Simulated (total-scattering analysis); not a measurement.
# Thermal motion in hcp Mg

448 atoms of hcp Mg were heated step by step at zero pressure. The method: classical molecular dynamics, EAM Mg potential (Sun et al., Phys. Rev. B 73, 024116 (2006)). On the left stands the X-ray G(r) at four temperatures, each an average over 5.2 ps, on the right the mean square displacement along one direction.

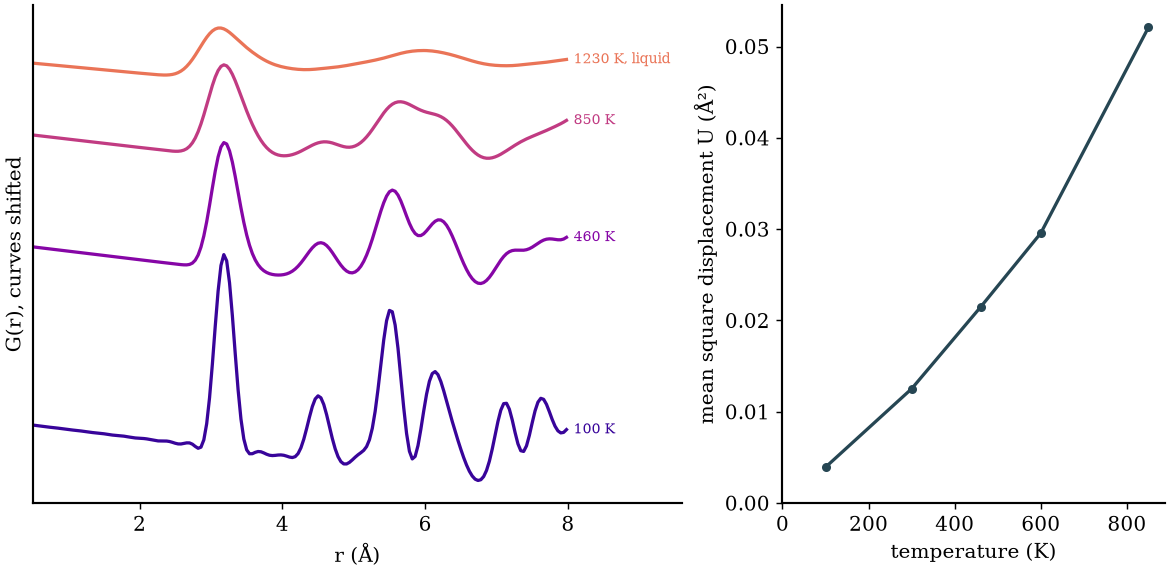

The peaks of G(r) are the distances between atoms; small ripples between them can come from the limited range of Q. Heating makes them wider and lower, since every atom swings further: U of Mg grows from 0.013 Å² at 300 K to 0.052 Å² at 850 K. Over that range T rises 2.8-fold and U 4.2-fold, more than in proportion, since the vibrations aren't quite harmonic. The motion is classical, so U goes to zero with the temperature; real atoms keep their zero-point motion. The crystal still holds at 850 K, and the run at 1230 K is liquid. The melting point can't be read off from that: a small perfect crystal without a surface overheats, so it may even lie below 850 K.

Unless a measurement is named, the values are calculated.

Cost of the run (LAMMPS, dynamics of 58052 steps in all, Mg, 448 atoms): 36 s of wall time on 1 thread of Arm Neoverse V2, shared host.
